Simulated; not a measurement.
# Calculations on C2H10BN

## 1. Relaxation

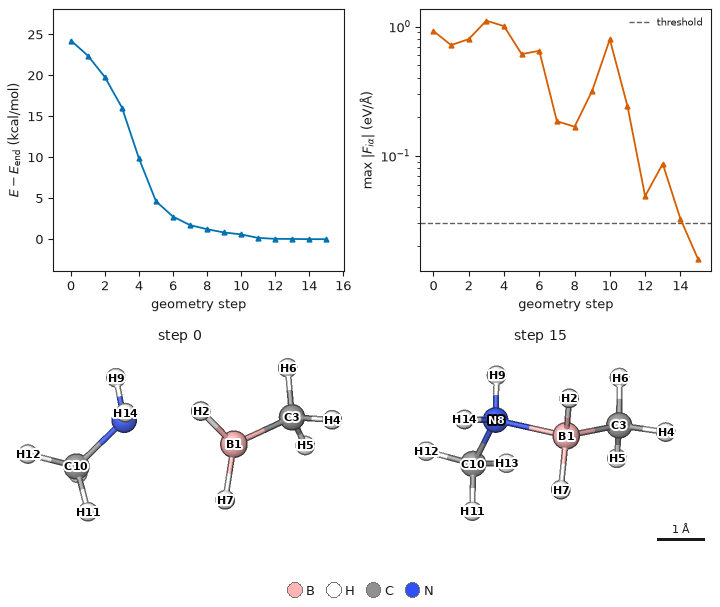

First and last geometry of a relaxation of C2H10BN, with the history of the run. A ball-and-stick model, seen at a tilt.

The run was meant to prepare an end point of a later path (reaction) calculation, from a guessed geometry; whether the relaxed structure still is that end point isn't judged here.

The calculation used an electronic-structure code, RKS B3LYP/6-31G*.

Input
```yaml
crystal:
  periodic: [false, false, false]
  atoms:
    - { symbol: B, position_ang: [0.260491, -0.291966, -0.29959] }
    - { symbol: H, position_ang: [-0.041352, -0.2757, 0.857578] }
    - { symbol: C, position_ang: [1.715095, -0.654518, -0.761822] }
    - { symbol: H, position_ang: [1.730415, -1.751943, -0.896549] }
    - { symbol: H, position_ang: [1.98281, -0.224982, -1.735265] }
    - { symbol: H, position_ang: [2.501447, -0.421013, -0.034076] }
    - { symbol: H, position_ang: [-0.627685, -0.172581, -1.096604] }
    - { symbol: "N", position_ang: [0.121177, 2.2905, 0.597397] }
    - { symbol: H, position_ang: [0.850008, 2.687425, 1.18956] }
    - { symbol: C, position_ang: [-0.819613, 3.315153, 0.140634] }
    - { symbol: H, position_ang: [-1.565541, 2.850352, -0.516504] }
    - { symbol: H, position_ang: [-1.35704, 3.846333, 0.947001] }
    - { symbol: H, position_ang: [-0.275349, 4.058521, -0.455104] }
    - { symbol: H, position_ang: [-0.349263, 1.551121, 1.153943] }
basis:
  gaussian: { orbitals: "6-31G*" }
hamiltonian:
  xc: b3lyp
relax:
  f_tol: 0.03
  max_steps: 50
output:
  orbitals: {}
```

Launched with:
```bash
dft run input.yaml --threads 1 --pin off --max-ram 2048MiB --backend cpu --events-out ev --progress --plain --runs-dir out
```

### What do the curves and the structures tell?

It converged. Over 15 geometry steps the energy falls by 24.3 kcal/mol. Largest force component: 0.92 eV/Å at the start, 0.016 eV/Å at the end. H13 moves most after the best rigid fit: 1.50 Å. Largest moves by element: H 1.50 Å, C 0.81 Å, N 0.71 Å, B 0.62 Å. Some distances before and after: B1–N8 2.737 → 1.674 Å, B1–C3 1.569 → 1.616 Å, B1–H2 1.196 → 1.217 Å, N8–C10 1.464 → 1.484 Å. New bonds form, among them: B1–N8 (2.74 → 1.67 Å). Among the angles between lasting bonds that change: H2–B1–C3 121.5° → 113.8°, C3–B1–H7 120.9° → 115.0°, H2–B1–H7 117.0° → 112.3°.

## 2. Relaxation

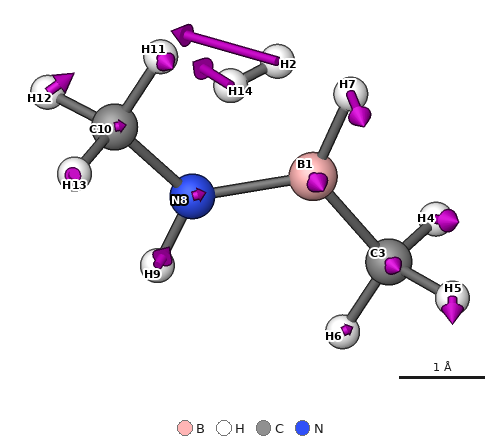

This is a relaxation of C$_{2}$H$_{10}$BN. The starting structure is drawn; purple arrows show the displacements, at their true length. The two geometries are superimposed by the best rigid fit.

The picture is a ball-and-stick view, seen from a free direction.

The run was meant to prepare an end point of a later path (reaction) calculation, from a guessed geometry; whether the relaxed structure still is that end point isn't judged here.

Computed with RKS B3LYP/6-31G*.

Input file:
```yaml
crystal:
  periodic: [false, false, false]
  atoms:
    - { symbol: B, position_ang: [0.354666, 0.689918, -0.595957] }
    - { symbol: H, position_ang: [-0.510033, -0.226316, 1.452343] }
    - { symbol: C, position_ang: [1.637467, -0.223809, -0.581349] }
    - { symbol: H, position_ang: [1.41667, -1.204315, -0.139987] }
    - { symbol: H, position_ang: [1.962346, -0.426864, -1.61133] }
    - { symbol: H, position_ang: [2.492242, 0.203625, -0.042758] }
    - { symbol: H, position_ang: [-0.671212, 0.347984, -1.113425] }
    - { symbol: "N", position_ang: [0.372846, 2.043219, -0.024309] }
    - { symbol: H, position_ang: [1.224671, 2.375313, 0.412691] }
    - { symbol: C, position_ang: [-0.717605, 3.000536, -0.02057] }
    - { symbol: H, position_ang: [-1.572538, 2.56561, -0.544207] }
    - { symbol: H, position_ang: [-1.039936, 3.258999, 0.99899] }
    - { symbol: H, position_ang: [-0.445405, 3.933799, -0.532563] }
    - { symbol: H, position_ang: [-0.378577, 0.469001, 1.433031] }
basis:
  gaussian: { orbitals: "6-31G*" }
hamiltonian:
  xc: b3lyp
relax:
  f_tol: 0.03
  max_steps: 50
```

Launched with:
```bash
dft run input.yaml --threads 1 --pin off --max-ram 2048MiB --backend cpu --events-out ev --progress --plain --runs-dir out
```

> Which element moves most?

Hydrogen: up to 1.60 Å, against 0.38 Å for boron.

> What did the optimiser do to the structure, and how much energy did it gain?

H2 moves most after the best rigid fit: 1.60 Å. By element the largest moves are H 1.60 Å, B 0.38 Å, C 0.28 Å, N 0.18 Å. Among the contacts that change: B1–N8 1.469 → 1.398 Å, H2–H14 0.708 → 0.744 Å, B1–C3 1.575 → 1.580 Å, N8–C10 1.451 → 1.455 Å. Over 20 accepted moves (21 points after the start) the energy falls by 0.408 eV. The largest force component goes from 2.3 to 0.022 eV/Å. The line search rejected the trial step at point 5 of the run, counted from 0. The forces were under the threshold at step 10 (counted from 0), but the run went on from there. Cost: 81 s on 1 thread of Arm Neoverse V1, with other jobs on the host, peak memory 0.15 GiB.

## 3. Path

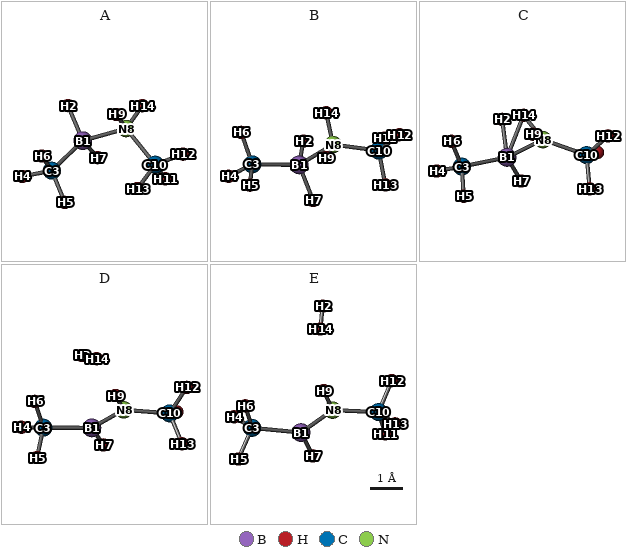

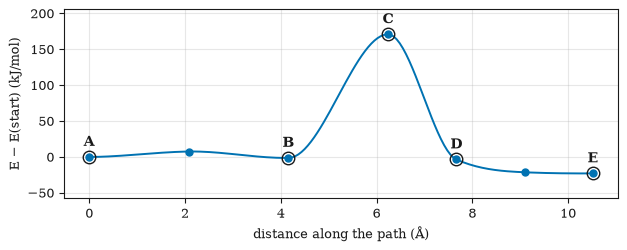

A nudged-elastic-band calculation for C$_{2}$H$_{10}$BN. Images are numbered from 0 (start) to 6 (end). Frames A to E are images 0, 2, 3, 4, 6. The picture is a ball-and-stick view, seen from a free direction.

All numbers below come from RKS B3LYP/6-31G*. Settings: 5 movable images; climbing image; force threshold 0.03 eV/Å; iteration limit 60; starting path through a guess of the saddle point.

> Describe the mechanism and the energy profile.

The energy climbs by 170.9 kJ/mol to image 3 and then falls by 193.8 kJ/mol, so the end point sits at −22.9 kJ/mol. The profile has 2 maxima (images 1, 3) with a dip at image 2 (−1.3 kJ/mol), so the process runs in steps. The path has more than one stage, and so few images may leave a stage unresolved. Breaking: B1–H2 (1.22 → 1.41 at the top → 4.10 Å), N8–H14 (1.02 → 1.40 at the top → 2.90 Å). Forming: H2–H14 (2.41 → 0.98 at the top → 0.74 Å). The band converged in 40 iterations. The largest component of the band force went from 7.2 to 0.019 eV/Å. The climbing image converged on the top of the path. Its vibrational analysis gives one imaginary mode (1448i cm⁻¹), as a transition state must have.

The run took 12 min on 1 thread of Arm Neoverse V1, on a shared host, peak memory 0.17 GiB.
